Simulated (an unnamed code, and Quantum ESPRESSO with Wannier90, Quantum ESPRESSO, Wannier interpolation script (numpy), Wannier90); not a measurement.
# free-standing square Re monolayer, spacing 2.74 A: Hall conductivities by two programs

Aim: run one cell of free-standing square Re monolayer, spacing 2.74 A through two programs and see how far the Hall conductivities agree.

Program: unnamed code, and Quantum ESPRESSO with Wannier90. Level of theory: PBE, plane waves, spinors with spin–orbit coupling; Wannier interpolation. Results are calculated unless marked as measured.

## Step 1: Starting point

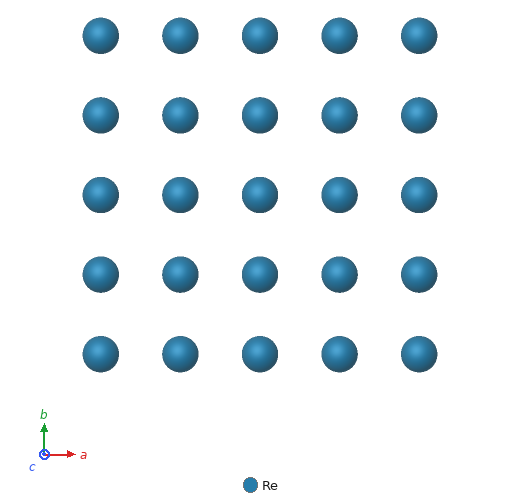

The cell as given, from above (rhenium blue). 4×4×1 cells are drawn. Some periodic images of atoms are drawn too.

The cell holds 1 atom: 1 Re. Cell: a = 2.740 Å, b = 2.740 Å, c = 14.000 Å, α = 90.0°, β = 90.0°, γ = 90.0°. model lattice. Vacuum lies along c.

 

## Step 2: Self-consistent run, the unnamed code

Without spin–orbit coupling the anomalous Hall conductivity of a collinear magnet vanishes, so the run uses two-component states. It also sets the energy scale for the windows of the Wannier step. With the coupling on, the direction of the moments lowers the symmetry and decides which components may be finite. A path through the zone is solved too, as a test for the model.

Starting order: parallel moments, majority spin along (0.00, 0.00, 1.00).

input.yaml

```yaml
crystal:
  lattice:
    - [2.74, 0.0, 0.0]
    - [0.0, 2.74, 0.0]
    - [0.0, 0.0, 14.0]
  atoms:
    - { symbol: Re, position: [0.0, 0.0, 0.5], spin: 1.0, spin_axis: [0.0, 0.0, 1.0] }
kpoints:
  mp_grid: { grid: [8, 8, 1] }
  band_path:
    path: [[0.0, 0.0, 0.0], [0.0, 0.5, 0.0], [0.5, 0.5, 0.0], [0.0, 0.0, 0.0]]
    npoints: 15
scf:
  occupations: { method: fermi_dirac, width: 0.05 }
  n_extra_bands: 13
  max_iter: 120
  mixing: { algorithm: msr1, beta: 0.5 }
hamiltonian:
  xc: pbe
  pseudopotentials: { kind: nc_fr }
magnetization:
  noncollinear: true
  spin_orbit: true
basis:
  ecutwfc: 780.0
output:
  write_bands: true
  eigenvalues: true
checkpoint:
  write: ck
```

The run is started by

```
> dft run input.yaml --threads 2 --pin off --max-ram 6144MiB --backend cpu --events-out ev --progress --plain --runs-dir out
```

Numbers of over 12 decimals in the logs are rounded to 6 here.

Output:

```text
Warning: basis.ecutwfc = 780 eV is below the records' recommended 979.609905 eV, and the density's cutoff is lower with it unless basis.ecutrho_ratio is high enough to keep the records' density cutoff: compare with a run at a higher cutoff
scf.n_extra_bands = 13 over 15 filled bands (N_el = 15.0): the run solves 28 bands
Engine: dft, aarch64-unknown-linux-gnu
Pseudopotentials: kind: nc_fr
[...]
k-point 0: bands = [... 11 lower, -4.4866, -2.9904, -1.8729, -0.2562, 0.1836, 0.2411, 0.5116, 0.7339, ... 9 higher]
  k-point 1: bands = [... 11 lower, -4.1329, -2.8361, -1.7609, -1.1562, -0.7160, 0.3904, 0.9039, 1.1529, ... 9 higher]
  k-point 2: bands = [... 11 lower, -2.9244, -2.4955, -2.4449, -1.8204, -1.1277, 0.4546, 0.4563, 0.9231, ... 9 higher]
  k-point 14: bands = [... 11 lower, -2.4680, -2.3745, -1.9432, -0.6711, 0.6619, 3.8885, 4.1573, 4.4425, ... 9 higher]
[key lines of the parts left out:]
SCF converged after 21 iterations
Magnetization: |M| = 0.9028 μB,  M = (+0.0000, +0.0000, +0.9028) μB
Free energy (F): -2362.545163 eV
Fermi energy:    -1.095017 eV
```

It took 88 s on 2 threads of Arm Neoverse N1, shared host; peak memory 0.66 GiB; 2.9 min of CPU time.

Numbers from this step:

```yaml
fermi_energy: -1.095 eV
magnetization: 0.9028 μB
```

The run ends ferromagnetic, in the typed pattern.

The cutoff lies under the one recommended for these potentials, to save time; total energies need not be converged at it.

## Step 3: Overlaps and projections

Hall sums need up to millions of k-points, far too many to solve directly. Wannier functions carry the Hamiltonian from a coarse mesh to any point. States in the frozen window are kept exactly on the mesh, and the wide outer window gives the s and p orbitals states to project on.

Trial orbitals: Re 6s, Re 6p and Re 5d (18 spinor functions). The windows are counted from the Fermi energy of the run before: outer to 38.0 eV above it, frozen to 3.0 eV.

input.yaml, the sections that differ from step 2:

```yaml
kpoints:
  mp_grid: { grid: [8, 8, 1] }
checkpoint:
  read: ck
  post_process_only: true
output:
  wannier:
    kmesh: [5, 5, 1]
    projections:
      - { species: Re, l: s, shell: 6 }
      - { species: Re, l: p, shell: 6 }
      - { species: Re, l: d, shell: 5 }
    seedname: w
    disentanglement:
      window: [-7.19, 36.9]
      frozen_window: [-7.19, 1.9]
      conv_tol: 1.0e-07
      mix: 0.5
    minimise: true
    conv_tol: 1.0e-05
    max_iter: 1500
    write_tb: true
    ahc: { kmesh: [20, 20, 1], sigma_tolerance_s_per_cm: 50.0 }
# crystal, scf, hamiltonian, magnetization, basis: as in step 2
```

Output:

```text
[...]
Re: the file doesn't list 6p, so it is added from the neutral free atom
[...]
Crystal: 1 atoms, lattice volume = 105.106 Å³
Basis set: ecut = 780 eV, 5223 PW (Γ)
Bands: 28, of which v1, the nominal top of the filled ones, is band 15 counted from 1 (14 counted from 0)
Symmetry: 8 space group operations + 8 with time reversal
[...]
k-points: 15 of 64 (time reversal used)
[...]
Wannier search: line search 1 of at most 1500: gauge-dependent spread (as the search counts it) 11.7521963 Å², largest recent change 2.4e0 Å² and fall left 6.3e-2 Å² against conv_tol 1.0e-5 Å², 0 stops escaped
WARN: <dir> by an estimate from the overlaps, the levels of the selected subspace lie 0.020 eV from the frozen bands on average, midway between mesh points. Up to 0.02 eV counts as a good interpolation. More projections, another frozen window or a finer output.wannier.kmesh can bring them closer
[key lines of the parts left out:]
Magnetization: |M| = 0.9028 μB,  M = (+0.0000, +0.0000, +0.9028) μB
Free energy (F): -2362.545163 eV
Fermi energy:    -1.095017 eV
```

Elapsed: 8.1 min, on 2 threads; peak memory 1.5 GiB; 16 min of CPU time.

This step gave:

- gauge-invariant spread: 17.88 Å²
- total spread: 22.01 Å²
- line searches of the spread: 39
- subspace iterations: 307
- mean miss of frozen states between mesh points: 0.02045 eV

The run warns that some states missed the solver's threshold; the test on the path below shows whether that reached the model.

## Step 4: Interpolation on dense meshes

The Berry curvature peaks sharply where spin–orbit coupling splits states near the Fermi energy, so the sum is repeated on finer meshes, and a temperature smooths the occupation step.

A script picks the subspace from the projections, lowers the spread by a short descent, and takes spin and orbital operators from the orthonormalised projections. Pairs of states closer than 0.02 eV are damped in the spin and orbital sums (the key broadening serves the optics alone). Meshes are rounded to multiples of the Wannier mesh, and the results are averaged over the point group, which imposes its zeros and equalities. The tops of the windows are set anew from the energies on the Wannier mesh. The cell holds 14.0 Å along the normal, vacuum included. Logs give S/cm of that cell; tables and results give the sheet's conductance, and components with a current or field along the normal have no meaning. The axis is that of the majority spin, which the programs print as a positive magnetization.

berry.in

```
seed = w
model = projections
fermi_energy = -1.09502
temperature = 300
threads = 2
electrons = 7
moments = -0.000 0.000 0.543
meshes = 60 60 1  125 125 1  190 190 1
reduce_mesh = true
outer_window = -7.19 36.76
frozen_window = -7.19 1.90
subspace_iterations = 15
spread_steps = 150
start = atomic
broadening = 0.1
plane = -0.5 -0.5 -0.0  1 0 0  0 1 0
plane_points = 61
node_window = 0.2
node_mesh = 14
tight_binding_limit = true
bands_file = bands.tsv
path = 0 0 0  0 0.5 0  0.5 0.5 0  0 0 0
check_window = 1.5
```

The run is started by

```
> python berry.py berry.in
```

Output:

```text
Wannier interpolation of Berry-phase quantities

 bands 128, functions 18, k-points 25 (5 5 1), neighbours 6
 states in the outer window: 109 to 119; frozen: 10 to 13
 subspace: Omega_I = 17.8789 A^2 after 15 iterations; least singular value of the projections 7.67e-02; spread descent 14 steps; share on the trial orbitals 0.9445
 total spread 29.3773 A^2
   n      centre (A)                     spread (A^2)
   1    0.0000    0.0000    7.0000     1.9373
   2    0.0000    0.0000    7.0000     1.9449
   3    0.0000    0.0000    7.0000     2.8886
   4    0.0000    0.0000    7.0000     2.4428
   5    0.0000    0.0000    7.0000     2.2348
   6    0.0000    0.0000    7.0000     2.2603
[...]
sums are averaged over 16 operations of the point group (8 with time reversal)
 Fermi level of the model for 7 electrons at 300 K: -1.0267 eV (+68 meV from the typed one)

 bands on the path within 1.5 eV of the Fermi level: miss against the run's own, r.m.s. 27.2 meV, largest 124 meV (486 levels)
 model ready after 5 s

 anomalous Hall conductivity at the Fermi level (S/cm)
   mesh            T = 0: yz          zx          xy    |  T: yz          zx          xy       seconds   points summed
   60   60    1          0.0         0.0      -301.0  |         0.0         0.0      -286.1       2.0      3600
  125  125    1          0.0         0.0      -298.8  |         0.0         0.0      -285.3       1.3      2275
  190  190    1          0.0         0.0      -304.3  |         0.0         0.0      -286.0       2.9      5250
 mesh 60 60 1: spin Hall z:xy x:yz y:zx     131.7       4.4      17.7; orbital    1285.8    -230.7     413.9; Nernst   0.000   0.000   1.239
 mesh 125 125 1: spin Hall z:xy x:yz y:zx     132.2       4.2      17.8; orbital    1285.8    -230.9     412.2; Nernst   0.000   0.000   1.245
 mesh 190 190 1: spin Hall z:xy x:yz y:zx     131.8       4.4      17.7; orbital    1286.1    -230.8     414.3; Nernst   0.000   0.000   1.243
 without the off-diagonal position elements, mesh 125 125 1, at T:         0.0         0.0      -286.8
 largest part removed by the averaging on the shifted mesh 60 60 1 (noise of model and mesh): ahc 0, shc 5, ohc 24

 at the Fermi level, T = 300 K: states below 7.001, density of states 1.562 /eV a cell
 anomalous Nernst conductivity yz zx xy (A/(m K)):     0.000     0.000     1.243
 plasma energies xx yy zz (eV):    4.270    4.270    0.000
 spin moment of the model (muB):    0.000    0.000    0.808
 orbital moment about the atoms (muB):   0.0000   0.0000  -0.0123
 spin Hall conductivity ((hbar/e) S/cm); rows current, columns field
   x         0.0        0.0        0.0
             0.0        0.0        4.4
             0.0      -17.7        0.0
   y         0.0        0.0       -4.4
             0.0        0.0        0.0
            17.7        0.0        0.0
   z         0.0      131.8        0.0
          -131.8        0.0        0.0
             0.0        0.0        0.0
 orbital (atom-centred) Hall conductivity ((hbar/e) S/cm); rows current, columns field
   x         0.0        0.0        0.0
             0.0        0.0     -230.8
             0.0     -414.3        0.0
   y         0.0        0.0      230.8
             0.0        0.0        0.0
           414.3        0.0        0.0
   z         0.0     1286.1        0.0
         -1286.1        0.0        0.0
             0.0        0.0        0.0
[...]
curvature map on 61 x 61 points: largest |Omega| x y z (A^2)        0.0        0.0      106.4

 touching points of neighbouring bands within 0.2 eV: 5 found (0 s; the search isn't exhaustive)
    k (fractional)              lower band  E-EF (eV)  Chern number
   0.2974   0.2976   0.0000        8       0.076 line or unresolved
  -0.0544  -0.4001   0.0000        6      -0.042 line or unresolved
  -0.4001  -0.0544   0.0000        6      -0.042 line or unresolved
  -0.2830  -0.3314   0.0000        8       0.096 line or unresolved
  -0.3314  -0.2830   0.0000        8       0.096 line or unresolved

 done after 13 s
```

Wall time 14 s (2 threads); peak memory 0.24 GiB; 21 s of CPU time.

Counting electrons on the dense mesh moves the Fermi energy by +68 meV from the typed one; the mesh and smearing of the self-consistent run and the miss of the model all enter. All sums of the script use the moved value.

The model follows the run's bands within 1.5 eV of the Fermi energy to 27 meV r.m.s. and 124 meV at worst, inside the 50 and 400 meV that were set as limits.

On the meshes from coarse to fine the Hall conductance at 300 K reads -1.034, -1.031 and -1.033 e²/h. The last step changes it by under 1 %, so at the Fermi energy the sum has settled for this model.

On the meshes from coarse to fine the spin Hall component z:xy at 300 K reads 0.476, 0.478 and 0.476 (hbar/e) e²/h. The last step changes it by under 1 %, so at the Fermi energy the sum has settled for this model.

T = 300 K, mesh [190, 190, 1]. Table of anomalous Hall conductivity, xy by shift of the Fermi energy, zero at the neutral filling:

```
shift of the Fermi energy (eV)  anomalous Hall conductivity, xy (e²/h)
                          -1.4                                    1.56
                          -1.2                                   0.376
                          -1.0                                  -0.106
                          -0.8                                  -0.402
                          -0.6                                   -1.81
                          -0.4                                  -0.117
                          -0.2                                    0.22
                           0.0                                   -1.03
                           0.2                                   -1.35
                           0.4                                   -1.37
                           0.6                                   -1.11
                           0.8                                   0.102
                           1.0                                   0.438
                           1.2                                   0.625
                           1.4                                  -0.624
```

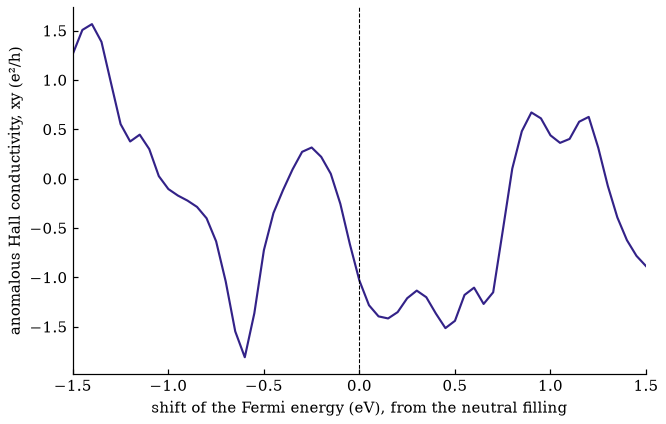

Anomalous Hall conductivity, xy, plotted against shift of the Fermi energy.

T = 300 K, mesh [190, 190, 1]. Table of spin Hall conductivity, z:xy by shift of the Fermi energy, zero at the neutral filling:

```
shift of the Fermi energy (eV)  spin Hall conductivity, z:xy ((hbar/e) e²/h)
                          -1.4                                         -1.98
                          -1.2                                         -1.42
                          -1.0                                        -0.596
                          -0.8                                        -0.129
                          -0.6                                         0.948
                          -0.4                                         0.971
                          -0.2                                          0.58
                           0.0                                         0.476
                           0.2                                         0.522
                           0.4                                          0.78
                           0.6                                          1.34
                           0.8                                          1.02
                           1.0                                          0.45
                           1.2                                         0.217
                           1.4                                         0.565
```

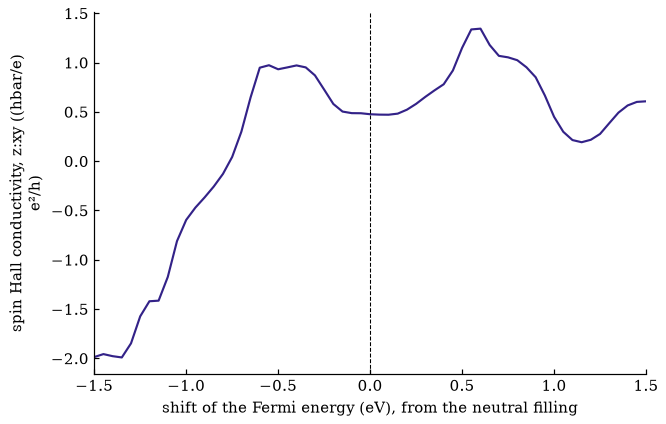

Spin Hall conductivity, z:xy, plotted against shift of the Fermi energy.

## Step 5: SCF on spinors, Quantum ESPRESSO

The second program starts from the same cell and the same pattern of moments (typed as fractions of the valence charge, somewhat larger).

Starting order: parallel moments, majority spin along (0.00, 0.00, 1.00).

scf.in

```
&control
  calculation = 'scf', prefix = 'w', outdir = './tmp', pseudo_dir = './pseudo'
/
&system
  ibrav = 0, nat = 1, ntyp = 1
  ecutwfc = 61
  occupations = 'smearing', smearing = 'mp', degauss = 0.009996
  nbnd = 29
  noncolin = .true., lspinorb = .true.
  starting_magnetization(1) = 0.100, angle1(1) = 0.0000, angle2(1) = 0.0000
/
&electrons
  conv_thr = 1e-09, mixing_beta = 0.7, mixing_mode = 'plain', electron_maxstep = 100
/
CELL_PARAMETERS angstrom
 2.74000000 0.00000000 0.00000000
 0.00000000 2.74000000 0.00000000
 0.00000000 0.00000000 14.00000000
ATOMIC_SPECIES
 Re 1.0 Re.upf
ATOMIC_POSITIONS crystal
 Re 0.00000000 0.00000000 0.50000000
K_POINTS automatic
 8 8 1 0 0 0
```

The run is started by

```
> OMP_NUM_THREADS=1 mpirun -n 2 pw.x -nk 2 -in scf.in > scf.out
```

Output:

```text
[excerpt: banner, timings and solver notes left out]
Program PWSCF v.7.5 starts
     bravais-lattice index     =            0
     lattice parameter (alat)  =       5.1778  a.u.
     unit-cell volume          =     709.2931 (a.u.)^3
     number of atoms/cell      =            1
     number of atomic types    =            1
     number of electrons       =        15.00
     number of Kohn-Sham states=           29
[...]
Called by *egterg:
     Called by h_psi:
     General routines
     Parallel routines
=------------------------------------------------------------------------------=
   JOB DONE.
=------------------------------------------------------------------------------=
=------------------------------------------------------------------------------=
   JOB DONE.
=------------------------------------------------------------------------------=
[key lines of the parts left out:]
total magnetization       =     0.00    -0.00     0.93 Bohr mag/cell
!    total energy              =    -173.64347515 Ry
the Fermi energy is    -1.0885 ev
convergence has been achieved in  24 iterations
```

Read from the output:

- Fermi energy: -1.089 eV
- magnetization: 0, 0, 0.93 μB
- absolute magnetization: 0.94 μB

The run ends ferromagnetic, in the typed pattern.

## Step 6: Non-self-consistent run

This interface needs every point of a uniform mesh, without symmetry, and many empty states for the outer window.

nscf.in

```
&control
  calculation = 'nscf', prefix = 'w', outdir = './tmp', pseudo_dir = './pseudo', verbosity = 'low'
/
&system
  ibrav = 0, nat = 1, ntyp = 1
  ecutwfc = 61
  occupations = 'smearing', smearing = 'mp', degauss = 0.009996
  nbnd = 89
  noncolin = .true., lspinorb = .true.
  starting_magnetization(1) = 0.100, angle1(1) = 0.0000, angle2(1) = 0.0000
  nosym = .true., noinv = .true.
/
&electrons
  conv_thr = 1e-09, mixing_beta = 0.7, mixing_mode = 'plain', electron_maxstep = 100, diago_full_acc = .true.
/
CELL_PARAMETERS angstrom
 2.74000000 0.00000000 0.00000000
 0.00000000 2.74000000 0.00000000
 0.00000000 0.00000000 14.00000000
ATOMIC_SPECIES
 Re 1.0 Re.upf
ATOMIC_POSITIONS crystal
 Re 0.00000000 0.00000000 0.50000000
K_POINTS crystal
25
 0.0000000000 0.0000000000 0.0000000000 0.04000000
 0.0000000000 0.2000000000 0.0000000000 0.04000000
 0.0000000000 0.4000000000 0.0000000000 0.04000000
 ... (the rest of the uniform mesh)
```

The run is started by

```
> OMP_NUM_THREADS=1 mpirun -n 2 pw.x -nk 2 -in nscf.in > nscf.out
```

Output:

```text
[excerpt: banner, timings and solver notes left out]
[banner, memory and clock lines left out]
     bravais-lattice index     =            0
     lattice parameter (alat)  =       5.1778  a.u.
     unit-cell volume          =     709.2931 (a.u.)^3
     number of atoms/cell      =            1
     number of atomic types    =            1
     number of electrons       =        15.00
     number of Kohn-Sham states=           89
     kinetic-energy cutoff     =      61.0000  Ry
     charge density cutoff     =     244.0000  Ry
[...]
20.8208  21.1141  21.2004  21.4365  21.5955  21.6696  21.6970  21.7966
    21.8369  21.9425  23.2451  23.4585  23.8264  23.9919  24.4844  24.5102
    25.1037  25.2595  25.4743  25.7522  26.8852  27.1416  27.3264  27.4307
    27.6468  27.7020  28.4740  28.7420  28.8896  29.0106  29.5695  29.8306
    29.8584
     the Fermi energy is    -0.9310 ev
     (compare with:    -1.0885 eV, computed in scf)
     XML data file, pseudopotentials, collected wavefunctions
```

(Part 1 of 2 ends here.)

[Logs and program files are shortened in this print: banners, set-up blocks, solver, clock and traceback lines can be left out without a mark of their own.]

[Logs are printed without paths, hosts, clocks, repeated set-up lines and the standing remarks that a program may print on its own settings, such as how far it seeks lower states.]

[Hosts, paths, dates, database ids (printed as entryN), source tags and the programs' standing remarks are cut or masked in the printed files.]

[Where a cell is said to come from a database of computed structures, the database is the Materials Project.]

[Lattice constants of own cells that a recipe calls measured were typed without a cited source.]
